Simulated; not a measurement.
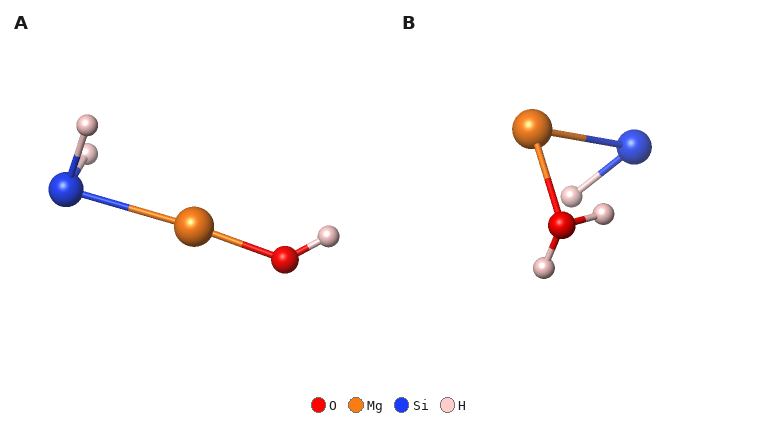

2 stationary structures of one formula. State: charge −1, singlet. Geometries: PBE0-D4/def2-TZVPD. Electronic energies: ωB97M-V/def2-TZVPPD, without zero-point energy. No frequency run is at hand to confirm each as a minimum.

Which structure is the most stable?

Answer. A is lowest; B lies 2.662 eV above it (C1).

Run times: of two timed runs behind this (wB97M-V/def2-TZVPPD), the shorter took 8.5 s of wall time and the longer 22 s, on 2 threads of Intel Xeon Platinum 8259CL. Shared hosts; development build.
